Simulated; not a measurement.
# Single-point calculation, with input and output: Ga46BiN48 (part 1 of 3)

Ga46BiN48 (defect cell, 95 atoms in the cell), computed with DFT, HSE06, PAW, plane waves (unnamed code).

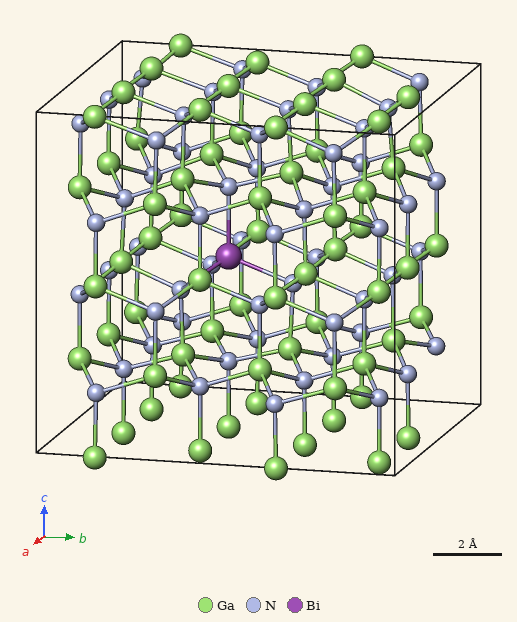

**Figure 1.** The structure (ball-and-stick view of the cell of the calculation, seen slightly off an axis). An atom can appear more than once, as a periodic image. Near neighbours in the periodic cell (some may lie outside the picture): Ga has 4 N at 1.85 to 2.00 Å; N has 4 Ga at 1.90 to 2.00 Å; N has 1 Bi at 2.10 to 2.12 Å and 3 Ga at 1.97 to 2.00 Å; N has 3 Ga at 1.85 to 1.88 Å; Bi has 4 N at 2.10 to 2.12 Å.

**Input**
```yaml
crystal:
  lattice:
    - [9.548238, 0.000000, 0.000000]
    - [0.000000, 11.025355, 0.000000]
    - [0.000000, 0.000000, 10.371236]
  atoms:
    - { symbol: Ga, position: [0.165573, 0.078371, 0.243718] }
    - { symbol: Ga, position: [0.165371, 0.081104, 0.753110] }
    - { symbol: Ga, position: [0.000257, 0.331858, 0.247853] }
    - { symbol: Ga, position: [0.000104, 0.330922, 0.752155] }
    - { symbol: Ga, position: [0.499428, 0.082026, 0.248564] }
    - { symbol: Ga, position: [0.499773, 0.082360, 0.750984] }
    - { symbol: Ga, position: [0.330025, 0.330488, 0.239857] }
    - { symbol: Ga, position: [0.326575, 0.327860, 0.757812] }
    - { symbol: Ga, position: [0.166219, 0.583935, 0.248700] }
    - { symbol: Ga, position: [0.166045, 0.583645, 0.751413] }
    - { symbol: Ga, position: [0.003319, 0.834186, 0.245818] }
    - { symbol: Ga, position: [0.001435, 0.833866, 0.751255] }
    - { symbol: Ga, position: [0.835563, 0.081876, 0.247874] }
    - { symbol: Ga, position: [0.835232, 0.081926, 0.750500] }
    - { symbol: Ga, position: [0.670016, 0.330637, 0.241310] }
    - { symbol: Ga, position: [0.673253, 0.329780, 0.756733] }
    - { symbol: Ga, position: [0.500115, 0.587424, 0.240573] }
    - { symbol: Ga, position: [0.499154, 0.591632, 0.757735] }
    - { symbol: Ga, position: [0.329922, 0.835835, 0.245719] }
    - { symbol: Ga, position: [0.331217, 0.836102, 0.751907] }
    - { symbol: Ga, position: [0.834056, 0.584065, 0.249173] }
    - { symbol: Ga, position: [0.834556, 0.584695, 0.752371] }
    - { symbol: Ga, position: [0.667602, 0.835303, 0.248030] }
    - { symbol: Ga, position: [0.667319, 0.836148, 0.752027] }
    - { symbol: Ga, position: [0.000492, 0.165496, 0.499737] }
    - { symbol: Ga, position: [0.003557, 0.164057, 0.998103] }
    - { symbol: Ga, position: [0.330257, 0.158101, 0.501012] }
    - { symbol: Ga, position: [0.329745, 0.160953, 0.998600] }
    - { symbol: Ga, position: [0.159664, 0.418134, 0.502107] }
    - { symbol: Ga, position: [0.165097, 0.416637, 0.998942] }
    - { symbol: Ga, position: [0.000082, 0.667359, 0.500100] }
    - { symbol: Ga, position: [0.001047, 0.668985, 0.999635] }
    - { symbol: Ga, position: [0.669720, 0.157895, 0.501769] }
    - { symbol: Ga, position: [0.667241, 0.163502, 0.999700] }
    - { symbol: Ga, position: [0.500747, 0.416837, 0.000411] }
    - { symbol: Ga, position: [0.327295, 0.673210, 0.501687] }
    - { symbol: Ga, position: [0.330039, 0.670114, 0.999879] }
    - { symbol: Ga, position: [0.164894, 0.916265, 0.495130] }
    - { symbol: Ga, position: [0.840403, 0.418300, 0.502341] }
    - { symbol: Ga, position: [0.834430, 0.417718, 0.000227] }
    - { symbol: Ga, position: [0.673004, 0.673401, 0.502294] }
    - { symbol: Ga, position: [0.668868, 0.669944, 0.999012] }
    - { symbol: Ga, position: [0.500098, 0.916014, 0.500044] }
    - { symbol: Ga, position: [0.497190, 0.917002, 0.000039] }
    - { symbol: Ga, position: [0.835689, 0.916004, 0.499533] }
    - { symbol: Ga, position: [0.838678, 0.917735, 0.999720] }
    - { symbol: N, position: [0.999804, 0.167155, 0.187223] }
    - { symbol: N, position: [0.998954, 0.166744, 0.686073] }
    - { symbol: N, position: [0.333796, 0.165016, 0.187312] }
    - { symbol: N, position: [0.334843, 0.166599, 0.686588] }
    - { symbol: N, position: [0.165534, 0.417089, 0.187480] }
    - { symbol: N, position: [0.167146, 0.415767, 0.688874] }
    - { symbol: N, position: [0.999779, 0.665279, 0.188254] }
    - { symbol: N, position: [0.000468, 0.665081, 0.686774] }
    - { symbol: N, position: [0.667133, 0.164648, 0.187875] }
    - { symbol: N, position: [0.666944, 0.166847, 0.688418] }
    - { symbol: N, position: [0.500640, 0.416568, 0.192610] }
    - { symbol: N, position: [0.499855, 0.417066, 0.704470], spin: 0.111 }
    - { symbol: N, position: [0.332264, 0.666623, 0.187963] }
    - { symbol: N, position: [0.332858, 0.665843, 0.687670] }
    - { symbol: N, position: [0.166436, 0.915147, 0.200149], spin: 0.111 }
    - { symbol: N, position: [0.166275, 0.916456, 0.684151] }
    - { symbol: N, position: [0.834193, 0.417209, 0.188542] }
    - { symbol: N, position: [0.833122, 0.416972, 0.688958] }
    - { symbol: N, position: [0.668457, 0.667861, 0.187700] }
    - { symbol: N, position: [0.666708, 0.667252, 0.689161] }
    - { symbol: N, position: [0.500718, 0.916493, 0.188277] }
    - { symbol: N, position: [0.500721, 0.917278, 0.686818] }
    - { symbol: N, position: [0.833947, 0.916515, 0.187681] }
    - { symbol: N, position: [0.833197, 0.917041, 0.686214] }
    - { symbol: N, position: [0.164691, 0.083862, 0.436258] }
    - { symbol: N, position: [0.166282, 0.096734, 0.931231], spin: 0.111 }
    - { symbol: N, position: [0.999640, 0.332595, 0.436848] }
    - { symbol: N, position: [0.997935, 0.334841, 0.938634] }
    - { symbol: N, position: [0.500370, 0.083724, 0.437465] }
    - { symbol: N, position: [0.500607, 0.083674, 0.937945] }
    - { symbol: N, position: [0.320392, 0.326505, 0.432566], spin: 0.111 }
    - { symbol: N, position: [0.334765, 0.334195, 0.942699] }
    - { symbol: N, position: [0.167312, 0.582424, 0.437906] }
    - { symbol: N, position: [0.166391, 0.582636, 0.938383] }
    - { symbol: N, position: [0.998048, 0.830949, 0.437586] }
    - { symbol: N, position: [0.984612, 0.825322, 0.931292], spin: 0.111 }
    - { symbol: N, position: [0.835097, 0.082096, 0.436336] }
    - { symbol: N, position: [0.833611, 0.084086, 0.937559] }
    - { symbol: N, position: [0.679374, 0.325984, 0.433615], spin: 0.111 }
    - { symbol: N, position: [0.667358, 0.332009, 0.942189] }
    - { symbol: N, position: [0.500616, 0.596686, 0.433195], spin: 0.111 }
    - { symbol: N, position: [0.501241, 0.583290, 0.942858] }
    - { symbol: N, position: [0.334867, 0.834512, 0.437744] }
    - { symbol: N, position: [0.349628, 0.825964, 0.931845], spin: 0.111 }
    - { symbol: N, position: [0.832106, 0.582566, 0.438446] }
    - { symbol: N, position: [0.831949, 0.582147, 0.939026] }
    - { symbol: N, position: [0.667434, 0.835440, 0.436828] }
    - { symbol: N, position: [0.667613, 0.835603, 0.938873] }
    - { symbol: Bi, position: [0.499704, 0.416795, 0.500354], spin: 0.111 }
  symmetry: { detect: false }
kpoints:
  mp_grid: { grid: [1, 1, 1], shift: [0.25, 0.25, 0.25] }
hamiltonian:
  xc: hse06
magnetization:
  spin_polarized: true
scf:
  occupations: { method: fermi_dirac, width: 0.01 }
output:
  forces: true
  eigenvalues: true
  populations: true
  eigenstates: { kpoints: [[0.25, 0.25, 0.25]], e_range: [-6.0, 6.0], localisation: true }
```

Machine: 1 × NVIDIA H100 80GB HBM3, 4 threads of AMD EPYC, 65 GiB of memory available, shared host.

Launch command:
```bash
dft run in.yaml --threads 4 --pin off --max-ram 61750MiB --runs-dir r --events-out ev --progress --plain --backend cuda --devices 0, --max-vram 37GiB
```

**Log**
```
Pseudopotentials: kind: paw
Functional definition: HSE06
  parameter a = 0.25
  parameter omega = 0.11/bohr
  exchange = pbe_x - a*pbe_x_sr(omega) + a*exact_x_sr(omega)
  correlation = pbe_c
Crystal: 95 atoms, lattice volume = 1091.808 Å³
Basis set: ecut = 420 eV, 21341 PW (Γ), exchange–correlation on 128×150×144 points (8 copies of the dense FFT grid, shifted against one another)
Bands: 522, of which v1, the nominal top of the filled ones, is band 427 counted from 1 (426 counted from 0)
Symmetry: 1 space group operations
k-points: 1
Non-local potential: Ga, projectors of the file, l = 0: 2, l = 1: 2, l = 2: 3, l = 3: 1
Non-local potential: N, projectors of the file, l = 0: 2, l = 1: 2, l = 2: 1
Non-local potential: Bi, projectors of the file, l = 0: 2, l = 1: 2, l = 2: 2, l = 3: 2
PAW form: soft (Blöchl's): semilocal exchange-correlation on the pseudo side does not see the compensation charge
PAW frozen core: Ga, regenerated for the run's functional, and the local potential with it (the file was generated under x = pbe(κ = 0.804, μ = 0.2195149727645171), c = pbe(β = 0.06672455060314922))
PAW frozen core: N, regenerated for the run's functional, and the local potential with it (the file was generated under x = pbe(κ = 0.804, μ = 0.2195149727645171), c = pbe(β = 0.06672455060314922))
PAW frozen core: Bi, regenerated for the run's functional, and the local potential with it (the file was generated under x = pbe(κ = 0.804, μ = 0.2195149727645171), c = pbe(β = 0.06672455060314922))
PAW one-centre angular grid: Ga, 590 points (default); XC on 64 Gauss nodes
PAW one-centre angular grid: N, 110 points (default); XC on 64 Gauss nodes
PAW one-centre angular grid: Bi, 590 points (default); XC on 64 Gauss nodes
Initial density: superposition of atomic densities (chi_scale 0.1, normalization cell, long waves kept (reshape's long-wave potential 0.09 eV rms))
Starting moments: Σ|m| = 0.999 μB on 9 of 95 sites
Initial wavefunctions: pseudopotential atomic-orbital guess
Functional: x = pbe(κ = 0.804, μ = 0.2195149727645171), c = pbe(β = 0.06672455060314922), warm-up for x = pbe(κ = 0.804, μ = 0.2195149727645171) + 0.25 (exact − pbe) at short range (hse, ω = 0.20786987370883472 Å⁻¹), c = pbe(β = 0.06672455060314922); HSE06 as pw.x's `hse` composes it (authors' and Libxc's form: `xc: wpbeh`)
iter 1 solved again at ethr=1.48e-2 eV; its pass at ethr=1.00e-1 eV (dr2=1.26e2 eV) is discarded
SCF iter   1: F=—  HF=-204913.532951 eV  |F-HF|=—  |Δ(HF+E_count)|=         —  Δρ=5.36e-2 (↑5.36e-2 ↓5.33e-2)  dr2=1.27e2  dr2_m=2.18e-1  M=0.991 μB ∫|m|=1.148 μB  β_m=0.30  ethr=1.48e-2  ⟨swp⟩=3.0  Hψ=5099  notcnv=0
preconditioner: auto → none  [insulator: Δε(μ)=0.107 eV  Ē_g=16.938 eV  σ=0.010 eV  W_gap=0.99  n_scr=330 (ndim 8)  ℏωp=32.8 eV  f_vac=0.002  D(μ)=0.93/eV (n_scr^D=0)]
SCF iter   2: F=—  HF=-204881.586706 eV  |F-HF|=—  |Δ(HF+E_count)|=    3.19e1  Δρ=2.77e-2 (↑2.63e-2 ↓2.77e-2)  dr2=3.40e1  dr2_m=4.63e-2  M=0.994 μB ∫|m|=1.103 μB  β_m=0.30  ethr=1.48e-2  ⟨swp⟩=4.0  Hψ=2599  notcnv=0
SCF iter   3: F=—  HF=-204885.464368 eV  |F-HF|=—  |Δ(HF+E_count)|=    3.88e0  Δρ=2.30e-2 (↑2.12e-2 ↓2.30e-2)  dr2=3.04e1  dr2_m=1.57e-1  M=1.000 μB ∫|m|=1.145 μB  β_m=0.30  ethr=3.98e-3  ⟨swp⟩=18.5  Hψ=2820  notcnv=0
SCF iter   4: F=—  HF=-204880.299636 eV  |F-HF|=—  |Δ(HF+E_count)|=    5.16e0  Δρ=1.49e-2 (↑1.29e-2 ↓1.49e-2)  dr2=7.50e0  dr2_m=1.36e-1  M=1.000 μB ∫|m|=1.139 μB  β_m=0.30  ethr=3.56e-3  ⟨swp⟩=5.0  Hψ=2343  notcnv=0
SCF iter   5: F=—  HF=-204880.631848 eV  |F-HF|=—  |Δ(HF+E_count)|=   3.32e-1  Δρ=1.52e-2 (↑9.79e-3 ↓1.52e-2)  dr2=1.14e1  dr2_m=1.29e-1  M=1.339 μB ∫|m|=1.438 μB  β_m=0.30  ethr=8.79e-4  ⟨swp⟩=9.5  Hψ=2893  notcnv=0  defer=3
SCF iter   6: F=—  HF=-204880.357246 eV  |F-HF|=—  |Δ(HF+E_count)|=   2.75e-1  Δρ=1.44e-2 (↑1.39e-2 ↓1.44e-2)  dr2=1.76e1  dr2_m=1.46e-1  M=0.972 μB ∫|m|=1.152 μB  β_m=0.30  ethr=8.79e-4  ⟨swp⟩=14.0  Hψ=2400  notcnv=1  defer=2
SCF iter   7: F=—  HF=-204879.311949 eV  |F-HF|=—  |Δ(HF+E_count)|=    1.05e0  Δρ=6.06e-3 (↑3.71e-3 ↓6.06e-3)  dr2=1.23e0  dr2_m=7.64e-2  M=1.000 μB ∫|m|=1.149 μB  β_m=0.30  ethr=8.79e-4  ⟨swp⟩=4.0  Hψ=2275  notcnv=0
SCF iter   8: F=—  HF=-204879.306827 eV  |F-HF|=—  |Δ(HF+E_count)|=   5.12e-3  Δρ=5.20e-3 (↑2.57e-3 ↓5.20e-3)  dr2=6.82e-1  dr2_m=6.82e-2  M=1.000 μB ∫|m|=1.157 μB  β_m=0.30  ethr=1.44e-4  ⟨swp⟩=12.0  Hψ=2577  notcnv=0  defer=6
SCF iter   9: F=—  HF=-204879.328138 eV  |F-HF|=—  |Δ(HF+E_count)|=   2.13e-2  Δρ=6.10e-3 (↑2.06e-3 ↓6.10e-3)  dr2=9.44e-1  dr2_m=8.94e-2  M=1.000 μB ∫|m|=1.151 μB  β_m=0.30  ethr=7.99e-5  ⟨swp⟩=7.0  Hψ=2345  notcnv=0  defer=2
SCF iter  10: F=—  HF=-204879.312647 eV  |F-HF|=—  |Δ(HF+E_count)|=   1.55e-2  Δρ=3.55e-3 (↑2.22e-3 ↓3.55e-3)  dr2=5.52e-1  dr2_m=2.42e-2  M=1.000 μB ∫|m|=1.142 μB  β_m=0.30  ethr=7.99e-5  ⟨swp⟩=6.5  Hψ=2378  notcnv=0  defer=4
SCF iter  11: F=—  HF=-204879.273608 eV  |F-HF|=—  |Δ(HF+E_count)|=   3.90e-2  Δρ=2.35e-3 (↑1.81e-3 ↓2.35e-3)  dr2=3.02e-1  dr2_m=9.53e-3  M=1.000 μB ∫|m|=1.141 μB  β_m=0.30  ethr=6.47e-5  ⟨swp⟩=12.5  Hψ=2199  notcnv=1
Mixer restart at iter 11: flushing history
spin-set hold released at iteration 11 (site moments contracting): the magnetisation degrees of freedom join the quasi-Newton model from the next iteration; the mixer history was flushed
SCF iter  12: F=—  HF=-204879.332633 eV  |F-HF|=—  |Δ(HF+E_count)|=   5.90e-2  Δρ=8.29e-3 (↑1.43e-3 ↓8.29e-3)  dr2=1.85e0  dr2_m=1.45e-1  M=1.000 μB ∫|m|=1.208 μB  β_m=0.14  ethr=3.54e-5  ⟨swp⟩=9.0  Hψ=2852  notcnv=0  defer=6  recentre
SCF iter  13: F=—  HF=-204879.247688 eV  |F-HF|=—  |Δ(HF+E_count)|=   8.49e-2  Δρ=1.64e-3 (↑1.26e-3 ↓1.64e-3)  dr2=1.03e-1  dr2_m=6.43e-3  M=1.000 μB ∫|m|=1.144 μB  β_m=0.16  ethr=3.54e-5  ⟨swp⟩=11.0  Hψ=2593  notcnv=0  defer=2
SCF iter  14: F=—  HF=-204879.236723 eV  |F-HF|=—  |Δ(HF+E_count)|=   1.10e-2  Δρ=1.16e-3 (↑9.55e-4 ↓1.16e-3)  dr2=3.94e-2  dr2_m=3.79e-3  M=1.000 μB ∫|m|=1.147 μB  β_m=0.19  ethr=1.21e-5  ⟨swp⟩=6.0  Hψ=2248  notcnv=0  defer=4
SCF iter  15: F=—  HF=-204879.234121 eV  |F-HF|=—  |Δ(HF+E_count)|=   2.60e-3  Δρ=9.50e-4 (↑6.55e-4 ↓9.50e-4)  dr2=1.09e-2  dr2_m=3.94e-3  M=1.000 μB ∫|m|=1.150 μB  β_m=0.09  ethr=4.62e-6  ⟨swp⟩=6.0  Hψ=2289  notcnv=0  defer=6
SCF iter  16: F=—  HF=-204879.236354 eV  |F-HF|=—  |Δ(HF+E_count)|=   2.23e-3  Δρ=1.17e-3 (↑5.07e-4 ↓1.17e-3)  dr2=3.91e-2  dr2_m=3.58e-3  M=1.000 μB ∫|m|=1.158 μB  β_m=0.10  ethr=1.27e-6  ⟨swp⟩=10.0  Hψ=2654  notcnv=0  defer=12  recentre
SCF iter  17: F=—  HF=-204879.234716 eV  |F-HF|=—  |Δ(HF+E_count)|=   1.64e-3  Δρ=5.48e-4 (↑3.97e-4 ↓5.48e-4)  dr2=5.48e-3  dr2_m=1.40e-3  M=1.000 μB ∫|m|=1.160 μB  β_m=0.16  ethr=1.27e-6  ⟨swp⟩=6.0  Hψ=2096  notcnv=0  defer=4
SCF iter  18: F=—  HF=-204879.235475 eV  |F-HF|=—  |Δ(HF+E_count)|=   7.59e-4  Δρ=4.04e-4 (↑2.03e-4 ↓4.04e-4)  dr2=4.37e-3  dr2_m=4.90e-4  M=1.000 μB ∫|m|=1.169 μB  β_m=0.23  ethr=6.42e-7  ⟨swp⟩=9.0  Hψ=2450  notcnv=0  defer=4
SCF iter  19: F=—  HF=-204879.235341 eV  |F-HF|=—  |Δ(HF+E_count)|=   1.34e-4  Δρ=3.32e-4 (↑1.39e-4 ↓3.32e-4)  dr2=1.45e-3  dr2_m=4.59e-4  M=1.000 μB ∫|m|=1.171 μB  β_m=0.27  ethr=5.12e-7  ⟨swp⟩=5.0  Hψ=1965  notcnv=0  defer=4
Initial density: handed on by an earlier stage of this run
Starting moments: Σ|m| = 0.999 μB on 9 of 95 sites; this step starts from the density that it was given
Initial wavefunctions: those handed on with the density
Functional: x = pbe(κ = 0.804, μ = 0.2195149727645171) + 0.25 (exact − pbe) at short range (hse, ω = 0.20786987370883472 Å⁻¹), c = pbe(β = 0.06672455060314922); HSE06 as pw.x's `hse` composes it (authors' and Libxc's form: `xc: wpbeh`)
Exchange kernel: α = 0.2500, screened, ω = 0.2079 Å⁻¹, Wigner–Seitz truncation, v(0) = 917.3980 eV·Å³, q-mesh 1×1×1, nearest image of the exchange supercell L = 9.55 Å, pair-density grid 48×54×50, without the augmentation charges, whose exchange is taken in its separable form (sized by the pseudopotential files, 64×75×72 at the most), smooth part of the exchange summed in real space on grids 64×78
Frozen-core exchange: fock
preconditioner: auto → none  [insulator: Δε(μ)=0.703 eV  Ē_g=19.693 eV  σ=0.010 eV  W_gap=1.00  n_scr=330 (ndim 8)  ℏωp=32.8 eV  f_vac=0.015  D(μ)=0.00/eV (n_scr^D=0)]
hybrid outer 1: dexx = +5.135e-1 eV, tail = 1.33e-3 eV
preconditioner: auto → none  [insulator: Δε(μ)=0.767 eV  Ē_g=19.519 eV  σ=0.010 eV  W_gap=1.00  n_scr=330 (ndim 8)  ℏωp=32.8 eV  f_vac=0.017  D(μ)=0.00/eV (n_scr^D=0)]
hybrid outer 2: dexx = +3.084e-4 eV, tail = 1.73e-6 eV, Δε = 1.29e-2 eV (about 8.85e-4 eV left of the loop's levels), ΔF = 3.48e-2 eV/Å (tail 5.30e-3)
preconditioner: auto → none  [insulator: Δε(μ)=0.768 eV  Ē_g=19.519 eV  σ=0.010 eV  W_gap=1.00  n_scr=330 (ndim 8)  ℏωp=32.8 eV  f_vac=0.017  D(μ)=0.00/eV (n_scr^D=0)]
SCF iter   5: F=—  HF=-204905.215229 eV  |F-HF|=—  |Δ(HF+E_count)|=   5.52e-7  Δρ=1.00e-5 (↑1.38e-6 ↓1.00e-5)  dr2=3.21e-6  dr2_m=2.36e-7  M=1.000 μB ∫|m|=1.259 μB  β_m=0.59  ethr=1.68e-10  ⟨swp⟩=6.5  Hψ=2215  notcnv=0  defer=4
SCF iter   6: F=—  HF=-204905.215230 eV  |F-HF|=—  |Δ(HF+E_count)|=   3.62e-7  Δρ=2.95e-6 (↑6.82e-7 ↓2.95e-6)  dr2=2.48e-7  dr2_m=2.60e-8  M=1.000 μB ∫|m|=1.258 μB  β_m=0.57  ethr=1.68e-10  ⟨swp⟩=5.5  Hψ=2154  notcnv=0  defer=7
SCF iter   7: F=—  HF=-204905.215230 eV  |F-HF|=—  |Δ(HF+E_count)|=   3.62e-8  Δρ=1.06e-6 (↑4.22e-7 ↓1.06e-6)  dr2=2.82e-8  dr2_m=4.86e-9  M=1.000 μB ∫|m|=1.258 μB  β_m=0.54  ethr=2.08e-11  ⟨swp⟩=7.5  Hψ=2471  notcnv=0  defer=7
SCF iter   8: F=—  HF=-204905.215230 eV  |F-HF|=—  |Δ(HF+E_count)|=   1.50e-8  Δρ=2.25e-7 (↑2.25e-7 ↓2.24e-7)  dr2=1.23e-9  dr2_m=3.28e-10  M=1.000 μB ∫|m|=1.258 μB  β_m=0.60  ethr=2.27e-12 (applied; sched 2.12e-12)  ⟨swp⟩=7.0  Hψ=2442  notcnv=0  defer=4
SCF iter   9: F=-204905.215230 eV  HF=-204905.215230 eV  |F-HF|=2.91e-10  |Δ(HF+E_count)|=   1.19e-9  Δρ=1.27e-7 (↑1.27e-7 ↓9.23e-8)  dr2=4.21e-10  dr2_m=5.62e-11  M=1.000 μB ∫|m|=1.258 μB  ethr=2.29e-12 (applied; sched 1.00e-12)  ⟨swp⟩=11.0  Hψ=2002  notcnv=0
SCF 4 converged in 9 iterations: F = -204905.215230 eV  dr2 = 4.21e-10
  Residual-converged pass: ⟨swp⟩=3.0  Hψ=2692  notcnv=0  max |occ|·‖R‖ = 1.8e-7 eV (tolerance 2.7e-7 eV)  dr2=4.86e-10  dr2_m=5.76e-11  dr2_onsite=3.79e-11  max |Δocc| = 3.9e-26
  greatest PAW one-centre occupation: 0.996 electrons in one spin orbital (limit 2), on the Ga atom at site 18 (counted from 0), in its partial waves of l = 2
hybrid outer 3: dexx = +9.014e-6 eV, tail = 1.36e-7 eV, Δε = 2.59e-3 eV (about 8.01e-4 eV left of the loop's levels), ΔF = 4.91e-3 eV/Å (tail 4.96e-3)
```

Time and hardware: the HSE06 single point behind this (95 atoms in its input) needed 3.1 min of wall time on one NVIDIA H100 GPU, with 4 threads of AMD EPYC 7R13. The machine was shared, and the unnamed code was a development build.
